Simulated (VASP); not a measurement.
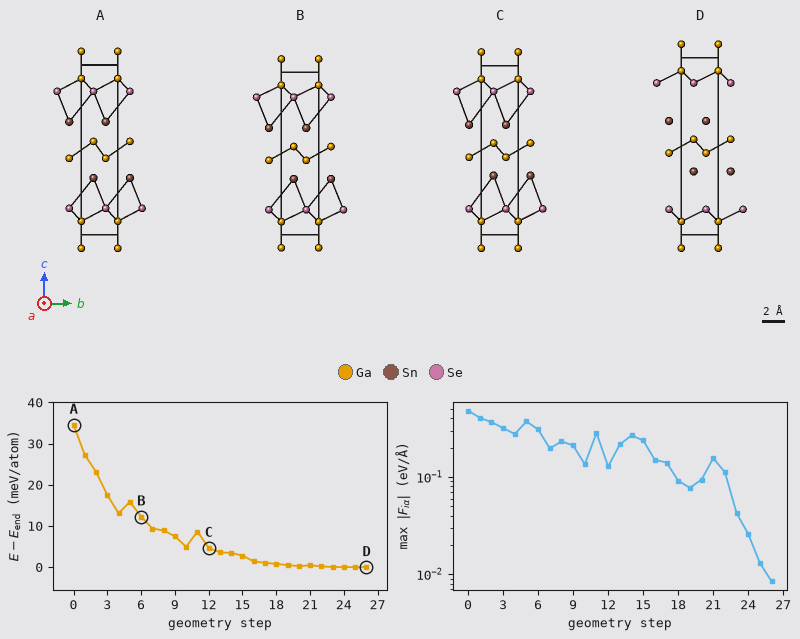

Frames of a relaxation of solid Ga2SnSe (a generated structure, set up in P-3m1), marked on the history of the run. Style: ball-and-stick. Shown: the cell of the calculation, along the a axis.

The run lets cell and atoms move.

All numbers below come from VASP 6.6.1, Kohn-Sham DFT of a periodic cell, PBE, VASP PAW PBE potentials, recommended.

Input file:
```
SYSTEM = Ga2SnSe
  ALGO = Normal
  EDIFF = 1E-6
  EDIFFG = -0.01
  ENCUT = 520
  GGA = PE
  IBRION = 2
  ISIF = 3
  ISMEAR = 0
  KPAR = 4
  LASPH = .TRUE.
  LCHARG = .FALSE.
  LREAL = .FALSE.
  LWAVE = .FALSE.
  NELM = 120
  NSW = 90
  PREC = Accurate
  SIGMA = 0.1
```

Run as
```bash
cat potpaw_PBE.64/Ga_d/POTCAR potpaw_PBE.64/Sn_d/POTCAR potpaw_PBE.64/Se/POTCAR > POTCAR
mpirun -np 4 vasp_std > vasp.out
```

Describe the path.

Answer. Over 26 geometry steps the energy falls by 34.6 meV per atom. Largest force component: 0.48 eV/Å at the start, 0.0084 eV/Å at the end. The pressure goes from −0.63 to 0.02 GPa. The largest moves relative to the cell, 0.37 Å, are those of Sn atoms. Largest moves by element: Sn 0.37 Å, Se 0.20 Å, Ga 0.18 Å. The volume changes by +7.6 %, with a = b 3.883 → 3.944 Å (+1.6 %), c 15.686 → 16.368 Å (+4.3 %). Near-neighbour distances that change, for instance: Se–Sn 3.597 → 4.181 Å, Ga–Ga 2.734 → 2.608 Å, Ga–Ga 2.508 → 2.468 Å. Bond angles that change, for instance: Ga–Ga–Ga 90.5° → 98.3°, Ga–Se–Ga 99.9° → 102.1°, Se–Ga–Se 99.9° → 102.1°. The space group stays P-3m1 (No. 164). From step 0 to 6: Sn atoms move most (0.13 Å), volume +0.1 %, energy −22.3 meV per atom. From step 6 to 12: Sn atoms move most (0.10 Å), volume +1.8 %, energy −7.6 meV per atom. From step 12 to 26: Se atoms move most (0.16 Å), volume +5.5 %, energy −4.7 meV per atom.

Limits of the set-up: without a dispersion correction the spacing of layers or molecules that only dispersion holds together is unreliable.

The PBE cell relaxation behind this (8 atoms in its input) took 21 min on 4 MPI ranks of Intel Xeon Platinum 8488C (Sapphire Rapids). The host was shared with other jobs.
